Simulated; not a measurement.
**Molecular dynamics of BNH$_{5}$Cl (part 1 of 3)**

BNH$_{5}$Cl, computed with RKS PBE0/def2-mTZVP.

It belongs to a series of runs on one base structure; here: dynamics from the highest image of the converged band.

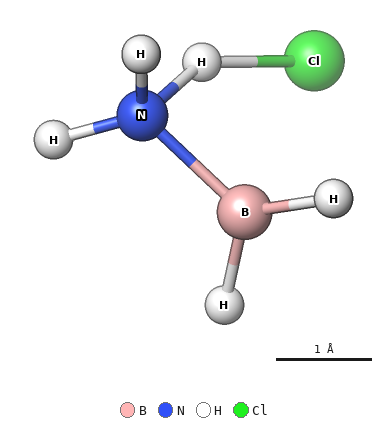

**Figure 1.** The starting structure (ball-and-stick view, seen at a tilt).

**Input**
```yaml
crystal:
  periodic: [false, false, false]
  atoms:
    - { symbol: B, position_ang: [0.00761, -0.058758, 0.266517] }
    - { symbol: "N", position_ang: [-0.012229, 0.071419, 1.742927] }
    - { symbol: H, position_ang: [-0.809643, -0.282692, 2.256487] }
    - { symbol: H, position_ang: [0.851448, -0.057877, 2.255317] }
    - { symbol: H, position_ang: [1.064672, -0.054248, -0.269742] }
    - { symbol: H, position_ang: [-1.013687, -0.326386, -0.272564] }
    - { symbol: Cl, position_ang: [-0.328491, 2.524266, 0.506389] }
    - { symbol: H, position_ang: [-0.180177, 1.346576, 1.51077] }
basis:
  gaussian: { orbitals: def2-mTZVP }
hamiltonian:
  xc: pbe0
md:
  timestep: 0.5
  n_steps: 200
  ensemble: nve
  temperature: 100.0
  initial_velocities: maxwell_boltzmann
  seed: 3257
```

Launched with:
```bash
dft run input.yaml --threads 1 --pin off --max-ram 2048MiB --backend cpu --events-out ev --progress --plain --runs-dir out
```

**Output**
```
Engine: dft, aarch64-unknown-linux-gnu
Functional definition: PBE0
  parameter a = 0.25
  parameter kappa = 0.804
  parameter beta = 0.06672455060314922
  exchange = (1 - a)*pbe_x(kappa = kappa, mu = beta*pi^2/3) + a*exact_x
  correlation = pbe_c(beta = beta)
747 factors; integrals over basis functions are off by at most 6.8e-4 eV
mean field evaluation 1: about -14760.2840 eV, gradient 4.8e1 eV
mean field evaluation 2: about -14757.5251 eV, gradient 5.9e1 eV
mean field evaluation 4: about -14764.6006 eV, gradient 2.1e0 eV
mean field evaluation 8: about -14764.6519 eV, gradient 6.7e-2 eV
mean field evaluation 16: about -14764.6520 eV, gradient 2.6e-5 eV
mean field -14764.65195003 eV, -542.5909513229 hartree, gradient 2.6e-5 eV, S^2 0.000000; 0 other end points of the search recorded, 0 dependent functions left out
the calculation of the forces begins
reference -14764.65197879 eV, -542.5909523799 hartree; 17, 17 occupied and 58, 58 virtual orbitals, 747 factors
md step     0: t =     0.00 fs  T =   100.0 K  F+E_penalty+E_count = -14764.65195003 eV  E_kin = 0.077556 eV  conserved = -14764.57439403 eV  (25 SCF iters)
these checks for a lower state are left out or cut short: starts, cluster_reference, orbital_swaps, neighbouring_geometries, increment
747 factors; integrals over basis functions are off by at most 6.8e-4 eV
mean field -14764.64920777 eV, -542.5908505470 hartree, gradient 2.2e-5 eV, S^2 0.000000; 0 other end points of the search recorded, 0 dependent functions left out
the calculation of the forces begins
reference -14764.64923656 eV, -542.5908516051 hartree; 17, 17 occupied and 58, 58 virtual orbitals, 747 factors
md step     1: t =     0.50 fs  T =    96.6 K  F+E_penalty+E_count = -14764.64920777 eV  E_kin = 0.074893 eV  conserved = -14764.57431464 eV  (30 SCF iters)
[... from here on the SCF iterations and repeated set-up lines of each step are left out, up to the last step ...]
md step     2: t =     1.00 fs  T =    87.5 K  F+E_penalty+E_count = -14764.64204280 eV  E_kin = 0.067892 eV  conserved = -14764.57415064 eV  (24 SCF iters)
md step     3: t =     1.50 fs  T =    76.1 K  F+E_penalty+E_count = -14764.63296588 eV  E_kin = 0.058994 eV  conserved = -14764.57397158 eV  (24 SCF iters)
md step     4: t =     2.00 fs  T =    65.7 K  F+E_penalty+E_count = -14764.62476216 eV  E_kin = 0.050921 eV  conserved = -14764.57384068 eV  (24 SCF iters)
md step     5: t =     2.50 fs  T =    58.9 K  F+E_penalty+E_count = -14764.61948619 eV  E_kin = 0.045689 eV  conserved = -14764.57379696 eV  (24 SCF iters)
md step     6: t =     3.00 fs  T =    56.7 K  F+E_penalty+E_count = -14764.61783085 eV  E_kin = 0.043983 eV  conserved = -14764.57384815 eV  (23 SCF iters)
md step     7: t =     3.50 fs  T =    58.1 K  F+E_penalty+E_count = -14764.61899913 eV  E_kin = 0.045028 eV  conserved = -14764.57397083 eV  (24 SCF iters)
md step     8: t =     4.00 fs  T =    60.6 K  F+E_penalty+E_count = -14764.62107904 eV  E_kin = 0.046963 eV  conserved = -14764.57411651 eV  (24 SCF iters)
md step     9: t =     4.50 fs  T =    61.4 K  F+E_penalty+E_count = -14764.62182057 eV  E_kin = 0.047597 eV  conserved = -14764.57422348 eV  (24 SCF iters)
md step    10: t =     5.00 fs  T =    58.5 K  F+E_penalty+E_count = -14764.61960994 eV  E_kin = 0.045373 eV  conserved = -14764.57423689 eV  (24 SCF iters)
md step    11: t =     5.50 fs  T =    51.8 K  F+E_penalty+E_count = -14764.61431060 eV  E_kin = 0.040175 eV  conserved = -14764.57413603 eV  (24 SCF iters)
md step    12: t =     6.00 fs  T =    43.3 K  F+E_penalty+E_count = -14764.60754972 eV  E_kin = 0.033593 eV  conserved = -14764.57395663 eV  (24 SCF iters)
md step    13: t =     6.50 fs  T =    36.6 K  F+E_penalty+E_count = -14764.60213312 eV  E_kin = 0.028347 eV  conserved = -14764.57378570 eV  (24 SCF iters)
md step    14: t =     7.00 fs  T =    34.8 K  F+E_penalty+E_count = -14764.60070248 eV  E_kin = 0.026986 eV  conserved = -14764.57371625 eV  (24 SCF iters)
md step    15: t =     7.50 fs  T =    39.4 K  F+E_penalty+E_count = -14764.60433063 eV  E_kin = 0.030545 eV  conserved = -14764.57378553 eV  (24 SCF iters)
md step    16: t =     8.00 fs  T =    49.0 K  F+E_penalty+E_count = -14764.61196358 eV  E_kin = 0.038015 eV  conserved = -14764.57394810 eV  (24 SCF iters)
md step    17: t =     8.50 fs  T =    60.6 K  F+E_penalty+E_count = -14764.62110207 eV  E_kin = 0.046994 eV  conserved = -14764.57410851 eV  (24 SCF iters)
md step    18: t =     9.00 fs  T =    71.0 K  F+E_penalty+E_count = -14764.62924425 eV  E_kin = 0.055060 eV  conserved = -14764.57418463 eV  (29 SCF iters)
md step    19: t =     9.50 fs  T =    78.7 K  F+E_penalty+E_count = -14764.63515587 eV  E_kin = 0.061006 eV  conserved = -14764.57415009 eV  (30 SCF iters)
md step    20: t =    10.00 fs  T =    84.2 K  F+E_penalty+E_count = -14764.63931294 eV  E_kin = 0.065278 eV  conserved = -14764.57403497 eV  (26 SCF iters)
md step    21: t =    10.50 fs  T =    89.7 K  F+E_penalty+E_count = -14764.64347302 eV  E_kin = 0.069574 eV  conserved = -14764.57389938 eV  (30 SCF iters)
md step    22: t =    11.00 fs  T =    97.9 K  F+E_penalty+E_count = -14764.64975850 eV  E_kin = 0.075955 eV  conserved = -14764.57380347 eV  (30 SCF iters)
md step    23: t =    11.50 fs  T =   110.8 K  F+E_penalty+E_count = -14764.65971467 eV  E_kin = 0.085927 eV  conserved = -14764.57378772 eV  (30 SCF iters)
md step    24: t =    12.00 fs  T =   128.7 K  F+E_penalty+E_count = -14764.67366687 eV  E_kin = 0.099802 eV  conserved = -14764.57386532 eV  (30 SCF iters)
md step    25: t =    12.50 fs  T =   150.2 K  F+E_penalty+E_count = -14764.69051479 eV  E_kin = 0.116492 eV  conserved = -14764.57402282 eV  (30 SCF iters)
md step    26: t =    13.00 fs  T =   172.4 K  F+E_penalty+E_count = -14764.70796279 eV  E_kin = 0.133738 eV  conserved = -14764.57422491 eV  (30 SCF iters)
md step    27: t =    13.50 fs  T =   191.7 K  F+E_penalty+E_count = -14764.72310975 eV  E_kin = 0.148689 eV  conserved = -14764.57442113 eV  (30 SCF iters)
md step    28: t =    14.00 fs  T =   204.7 K  F+E_penalty+E_count = -14764.73328081 eV  E_kin = 0.158726 eV  conserved = -14764.57455449 eV  (30 SCF iters)
md step    29: t =    14.50 fs  T =   209.3 K  F+E_penalty+E_count = -14764.73693276 eV  E_kin = 0.162356 eV  conserved = -14764.57457661 eV  (30 SCF iters)
md step    30: t =    15.00 fs  T =   206.2 K  F+E_penalty+E_count = -14764.73438095 eV  E_kin = 0.159915 eV  conserved = -14764.57446621 eV  (30 SCF iters)
md step    31: t =    15.50 fs  T =   198.3 K  F+E_penalty+E_count = -14764.72805697 eV  E_kin = 0.153815 eV  conserved = -14764.57424218 eV  (30 SCF iters)
md step    32: t =    16.00 fs  T =   191.0 K  F+E_penalty+E_count = -14764.72211152 eV  E_kin = 0.148149 eV  conserved = -14764.57396219 eV  (30 SCF iters)
md step    33: t =    16.50 fs  T =   190.4 K  F+E_penalty+E_count = -14764.72140642 eV  E_kin = 0.147696 eV  conserved = -14764.57371074 eV  (31 SCF iters)
md step    34: t =    17.00 fs  T =   201.8 K  F+E_penalty+E_count = -14764.73011363 eV  E_kin = 0.156528 eV  conserved = -14764.57358565 eV  (31 SCF iters)
md step    35: t =    17.50 fs  T =   227.6 K  F+E_penalty+E_count = -14764.75019606 eV  E_kin = 0.176526 eV  conserved = -14764.57367030 eV  (30 SCF iters)
md step    36: t =    18.00 fs  T =   265.9 K  F+E_penalty+E_count = -14764.78023761 eV  E_kin = 0.206259 eV  conserved = -14764.57397819 eV  (30 SCF iters)
md step    37: t =    18.50 fs  T =   310.7 K  F+E_penalty+E_count = -14764.81539512 eV  E_kin = 0.240984 eV  conserved = -14764.57441095 eV  (31 SCF iters)
md step    38: t =    19.00 fs  T =   353.5 K  F+E_penalty+E_count = -14764.84897400 eV  E_kin = 0.274178 eV  conserved = -14764.57479619 eV  (26 SCF iters)
md step    39: t =    19.50 fs  T =   386.9 K  F+E_penalty+E_count = -14764.87502061 eV  E_kin = 0.300029 eV  conserved = -14764.57499154 eV  (30 SCF iters)
md step    40: t =    20.00 fs  T =   406.8 K  F+E_penalty+E_count = -14764.89045025 eV  E_kin = 0.315490 eV  conserved = -14764.57496057 eV  (30 SCF iters)
md step    41: t =    20.50 fs  T =   413.7 K  F+E_penalty+E_count = -14764.89563018 eV  E_kin = 0.320867 eV  conserved = -14764.57476349 eV  (30 SCF iters)
md step    42: t =    21.00 fs  T =   411.3 K  F+E_penalty+E_count = -14764.89352019 eV  E_kin = 0.319023 eV  conserved = -14764.57449670 eV  (30 SCF iters)
md step    43: t =    21.50 fs  T =   404.9 K  F+E_penalty+E_count = -14764.88823425 eV  E_kin = 0.313995 eV  conserved = -14764.57423882 eV  (31 SCF iters)
md step    44: t =    22.00 fs  T =   399.5 K  F+E_penalty+E_count = -14764.88383104 eV  E_kin = 0.309802 eV  conserved = -14764.57402906 eV  (30 SCF iters)
md step    45: t =    22.50 fs  T =   399.5 K  F+E_penalty+E_count = -14764.88368059 eV  E_kin = 0.309808 eV  conserved = -14764.57387263 eV  (31 SCF iters)
md step    46: t =    23.00 fs  T =   408.2 K  F+E_penalty+E_count = -14764.89034779 eV  E_kin = 0.316589 eV  conserved = -14764.57375872 eV  (31 SCF iters)
md step    47: t =    23.50 fs  T =   428.1 K  F+E_penalty+E_count = -14764.90572134 eV  E_kin = 0.332038 eV  conserved = -14764.57368357 eV  (30 SCF iters)
md step    48: t =    24.00 fs  T =   460.8 K  F+E_penalty+E_count = -14764.93103228 eV  E_kin = 0.357358 eV  conserved = -14764.57367423 eV  (31 SCF iters)
md step    49: t =    24.50 fs  T =   506.2 K  F+E_penalty+E_count = -14764.96642233 eV  E_kin = 0.392624 eV  conserved = -14764.57379784 eV  (31 SCF iters)
md step    50: t =    25.00 fs  T =   561.9 K  F+E_penalty+E_count = -14765.00995524 eV  E_kin = 0.435819 eV  conserved = -14764.57413577 eV  (30 SCF iters)
md step    51: t =    25.50 fs  T =   621.2 K  F+E_penalty+E_count = -14765.05650846 eV  E_kin = 0.481799 eV  conserved = -14764.57470930 eV  (30 SCF iters)
md step    52: t =    26.00 fs  T =   673.4 K  F+E_penalty+E_count = -14765.09767499 eV  E_kin = 0.522293 eV  conserved = -14764.57538172 eV  (30 SCF iters)
md step    53: t =    26.50 fs  T =   706.9 K  F+E_penalty+E_count = -14765.12405866 eV  E_kin = 0.548240 eV  conserved = -14764.57581868 eV  (30 SCF iters)
md step    54: t =    27.00 fs  T =   715.3 K  F+E_penalty+E_count = -14765.13035987 eV  E_kin = 0.554740 eV  conserved = -14764.57561960 eV  (30 SCF iters)
md step    55: t =    27.50 fs  T =   704.5 K  F+E_penalty+E_count = -14765.12106204 eV  E_kin = 0.546400 eV  conserved = -14764.57466238 eV  (30 SCF iters)
md step    56: t =    28.00 fs  T =   694.0 K  F+E_penalty+E_count = -14765.11163674 eV  E_kin = 0.538208 eV  conserved = -14764.57342863 eV  (26 SCF iters)
md step    57: t =    28.50 fs  T =   706.8 K  F+E_penalty+E_count = -14765.12099852 eV  E_kin = 0.548195 eV  conserved = -14764.57280389 eV  (30 SCF iters)
md step    58: t =    29.00 fs  T =   754.7 K  F+E_penalty+E_count = -14765.15859939 eV  E_kin = 0.585322 eV  conserved = -14764.57327710 eV  (30 SCF iters)
md step    59: t =    29.50 fs  T =   829.1 K  F+E_penalty+E_count = -14765.21743327 eV  E_kin = 0.642995 eV  conserved = -14764.57443867 eV  (30 SCF iters)
md step    60: t =    30.00 fs  T =   908.2 K  F+E_penalty+E_count = -14765.27980897 eV  E_kin = 0.704355 eV  conserved = -14764.57545437 eV  (30 SCF iters)
md step    61: t =    30.50 fs  T =   971.8 K  F+E_penalty+E_count = -14765.32951856 eV  E_kin = 0.753690 eV  conserved = -14764.57582867 eV  (30 SCF iters)
md step    62: t =    31.00 fs  T =  1011.0 K  F+E_penalty+E_count = -14765.35964968 eV  E_kin = 0.784054 eV  conserved = -14764.57559556 eV  (30 SCF iters)
md step    63: t =    31.50 fs  T =  1028.5 K  F+E_penalty+E_count = -14765.37272356 eV  E_kin = 0.797685 eV  conserved = -14764.57503890 eV  (29 SCF iters)
md step    64: t =    32.00 fs  T =  1034.5 K  F+E_penalty+E_count = -14765.37673952 eV  E_kin = 0.802321 eV  conserved = -14764.57441812 eV  (29 SCF iters)
md step    65: t =    32.50 fs  T =  1040.9 K  F+E_penalty+E_count = -14765.38117987 eV  E_kin = 0.807300 eV  conserved = -14764.57388021 eV  (29 SCF iters)
md step    66: t =    33.00 fs  T =  1058.6 K  F+E_penalty+E_count = -14765.39451766 eV  E_kin = 0.821023 eV  conserved = -14764.57349483 eV  (29 SCF iters)
md step    67: t =    33.50 fs  T =  1095.4 K  F+E_penalty+E_count = -14765.42289274 eV  E_kin = 0.849578 eV  conserved = -14764.57331473 eV  (29 SCF iters)
md step    68: t =    34.00 fs  T =  1154.9 K  F+E_penalty+E_count = -14765.46913074 eV  E_kin = 0.895721 eV  conserved = -14764.57340941 eV  (29 SCF iters)
md step    69: t =    34.50 fs  T =  1235.0 K  F+E_penalty+E_count = -14765.53165431 eV  E_kin = 0.957809 eV  conserved = -14764.57384518 eV  (29 SCF iters)
md step    70: t =    35.00 fs  T =  1326.8 K  F+E_penalty+E_count = -14765.60359822 eV  E_kin = 1.028981 eV  conserved = -14764.57461742 eV  (29 SCF iters)
md step    71: t =    35.50 fs  T =  1415.2 K  F+E_penalty+E_count = -14765.67315898 eV  E_kin = 1.097600 eV  conserved = -14764.57555931 eV  (29 SCF iters)
md step    72: t =    36.00 fs  T =  1483.0 K  F+E_penalty+E_count = -14765.72647343 eV  E_kin = 1.150181 eV  conserved = -14764.57629222 eV  (29 SCF iters)
md step    73: t =    36.50 fs  T =  1517.9 K  F+E_penalty+E_count = -14765.75356507 eV  E_kin = 1.177242 eV  conserved = -14764.57632320 eV  (29 SCF iters)
md step    74: t =    37.00 fs  T =  1521.7 K  F+E_penalty+E_count = -14765.75556534 eV  E_kin = 1.180174 eV  conserved = -14764.57539138 eV  (24 SCF iters)
md step    75: t =    37.50 fs  T =  1513.7 K  F+E_penalty+E_count = -14765.74790436 eV  E_kin = 1.173984 eV  conserved = -14764.57392004 eV  (28 SCF iters)
md step    76: t =    38.00 fs  T =  1521.9 K  F+E_penalty+E_count = -14765.75332137 eV  E_kin = 1.180343 eV  conserved = -14764.57297809 eV  (28 SCF iters)
md step    77: t =    38.50 fs  T =  1563.7 K  F+E_penalty+E_count = -14765.78610524 eV  E_kin = 1.212740 eV  conserved = -14764.57336537 eV  (28 SCF iters)
md step    78: t =    39.00 fs  T =  1632.2 K  F+E_penalty+E_count = -14765.84066307 eV  E_kin = 1.265899 eV  conserved = -14764.57476378 eV  (29 SCF iters)
md step    79: t =    39.50 fs  T =  1701.8 K  F+E_penalty+E_count = -14765.89596295 eV  E_kin = 1.319824 eV  conserved = -14764.57613882 eV  (28 SCF iters)
md step    80: t =    40.00 fs  T =  1745.5 K  F+E_penalty+E_count = -14765.93049440 eV  E_kin = 1.353722 eV  conserved = -14764.57677239 eV  (29 SCF iters)
md step    81: t =    40.50 fs  T =  1749.4 K  F+E_penalty+E_count = -14765.93339874 eV  E_kin = 1.356766 eV  conserved = -14764.57663273 eV  (29 SCF iters)
md step    82: t =    41.00 fs  T =  1714.5 K  F+E_penalty+E_count = -14765.90578601 eV  E_kin = 1.329736 eV  conserved = -14764.57605038 eV  (29 SCF iters)
md step    83: t =    41.50 fs  T =  1651.5 K  F+E_penalty+E_count = -14765.85621225 eV  E_kin = 1.280859 eV  conserved = -14764.57535314 eV  (29 SCF iters)
md step    84: t =    42.00 fs  T =  1574.2 K  F+E_penalty+E_count = -14765.79563911 eV  E_kin = 1.220895 eV  conserved = -14764.57474402 eV  (29 SCF iters)
md step    85: t =    42.50 fs  T =  1495.3 K  F+E_penalty+E_count = -14765.73401645 eV  E_kin = 1.159682 eV  conserved = -14764.57433409 eV  (29 SCF iters)
md step    86: t =    43.00 fs  T =  1423.6 K  F+E_penalty+E_count = -14765.67826205 eV  E_kin = 1.104064 eV  conserved = -14764.57419764 eV  (29 SCF iters)
md step    87: t =    43.50 fs  T =  1362.3 K  F+E_penalty+E_count = -14765.63092861 eV  E_kin = 1.056540 eV  conserved = -14764.57438850 eV  (28 SCF iters)
md step    88: t =    44.00 fs  T =  1308.0 K  F+E_penalty+E_count = -14765.58934449 eV  E_kin = 1.014429 eV  conserved = -14764.57491502 eV  (28 SCF iters)
md step    89: t =    44.50 fs  T =  1250.6 K  F+E_penalty+E_count = -14765.54561417 eV  E_kin = 0.969924 eV  conserved = -14764.57569032 eV  (29 SCF iters)
md step    90: t =    45.00 fs  T =  1175.6 K  F+E_penalty+E_count = -14765.48820199 eV  E_kin = 0.911718 eV  conserved = -14764.57648350 eV  (29 SCF iters)
```

Time and hardware: the PBE0/def2-mTZVP dynamics run behind this (8 atoms in its input) took 8 min on one thread of Arm Neoverse V1, with a peak memory of 0.12 GiB. The host was shared, and the program was a development build.
